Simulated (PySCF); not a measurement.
# CH4 (SMILES C) at r2SCAN/STO-3G

Aim: the vertical singlet–triplet gap of CH4 at r2SCAN/STO-3G, from 2 runs. Input form: a Python script.

The results are computed with PySCF 2.14.0.

11 further runs of the same task are left out: 2 that didn't finish, 9 set aside as unsound or not needed.

## Step 1: Starting point

CH4: 5 atoms, total charge 0, spin state singlet. As SMILES, `C`. The shape is that of a PBE0-D4/def2-TZVP optimisation.

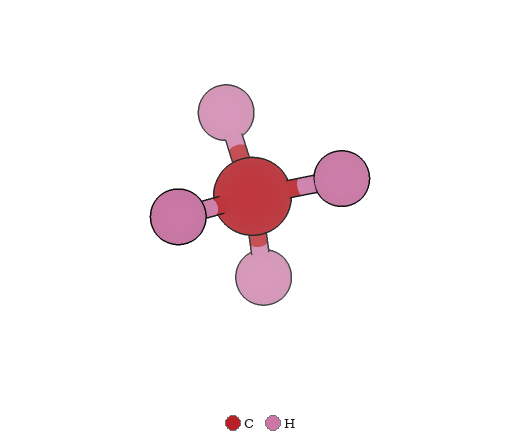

The structure, seen from a chosen angle (carbon red, hydrogen pink).

## Step 2: A single-point energy at r2SCAN/STO-3G

Input file run.py:

```python
from pyscf import gto, dft

mol = gto.Mole()
mol.atom = '''
C      0.000000     0.000000     0.000000
H      0.300466    -0.459581     1.984590
H     -1.902387     0.746820    -0.251145
H      0.226200    -1.699809    -1.140072
H      1.375910     1.412381    -0.593185
'''
mol.verbose = 3
mol.basis = 'sto-3g'
mol.unit = 'bohr'
mol.max_memory = 1860
mol.spin = 0
mol.build()

ks = dft.RKS(mol)
ks.xc = 'r2scan'
ks.conv_tol = 1e-10
ks.grids.level = 5
ks.kernel()
if not ks.converged:
    ks = ks.newton().run(ks.mo_coeff, ks.mo_occ)

e_final = ks.e_tot
print('Final energy', e_final)
```

Started as:

```console
$ OMP_NUM_THREADS=1 python run.py
```

What it wrote:

```text
converged SCF energy = -40.0072468335703
Final energy -40.00724683357029
```

Wall time 1 s (1 thread of AMD EPYC 9R45 (Zen 5), shared host); peak memory 0.16 GiB.

## Step 3: The triplet, same level

Input file input.xyz:

```xyz
5

C      0.000000     0.000000     0.000000
H      0.159000    -0.243200     1.050200
H     -1.006700     0.395200    -0.132900
H      0.119700    -0.899500    -0.603300
H      0.728100     0.747400    -0.313900
```

Input file calc.py:

```python
from pyscf import gto, dft

molecule = gto.M(
    atom='input.xyz',
    basis='sto-3g',
    charge=0,
    verbose=4,
    spin=2,
    max_memory=1860,
)

myscf = dft.UKS(molecule)
myscf.xc = 'r2scan'
myscf.grids.level = 5
myscf.conv_tol = 1e-10
myscf.kernel()
if not myscf.converged:
    myscf = myscf.newton().run(myscf.mo_coeff, myscf.mo_occ)

etot = myscf.e_tot
print('E(%s) = %.9f' % ('R2SCAN', etot))
```

Started as:

```console
$ OMP_NUM_THREADS=1 python calc.py
```

What it wrote:

```text
PySCF version 2.14.0

[... 57 lines left out ...]
[... the frontier-level lines of each cycle are left out ...]
[... 7 lines left out ...]
[... 11 lines left out ...]
[... 11 lines left out ...]
[... 11 lines left out ...]
[... 11 lines left out ...]
[... 11 lines left out ...]
[... 11 lines left out ...]
[... 5 lines left out ...]

cycle= 15 E= -39.3587857592983  delta_E= -6.84e-08  |g|= 1.97e-05  |ddm|= 0.00294


cycle= 16 E= -39.35878576116  delta_E= -1.86e-09  |g|= 3.01e-06  |ddm|= 0.000493


cycle= 17 E= -39.3587857611738  delta_E= -1.38e-11  |g|= 1.26e-06  |ddm|= 3.26e-05


Extra cycle  E= -39.3587857611783  delta_E= -4.49e-12  |g|= 7.08e-07  |ddm|= 1.38e-05
converged SCF energy = -39.3587857611783  <S^2> = 2.0032947  2S+1 = 3.0021956
E(R2SCAN) = -39.358785761
```

Run time: 3.3 s. Hardware: 1 thread of AMD EPYC 9R45 (Zen 5), shared host; peak memory 0.18 GiB.

## Step 4: What came out

At r2SCAN/STO-3G:

| quantity | value |
| --- | --- |
| singlet: total energy | -40.00725 Eh |
| singlet: dipole moment | 0.00 D |
| singlet: HOMO energy | -8.90 eV |
| singlet: LUMO energy | 11.97 eV |
| singlet: HOMO–LUMO gap | 20.87 eV |
| triplet: total energy | -39.35879 Eh |
| triplet: dipole moment | 0.76 D |
| triplet: ⟨S²⟩ | 2.003 |
| vertical energy of the triplet above the singlet | 17.646 eV |

At this shape the triplet lies 17.65 eV (407 kcal/mol) above the singlet. In a minimal basis such a difference can be off by several eV, whatever the method.
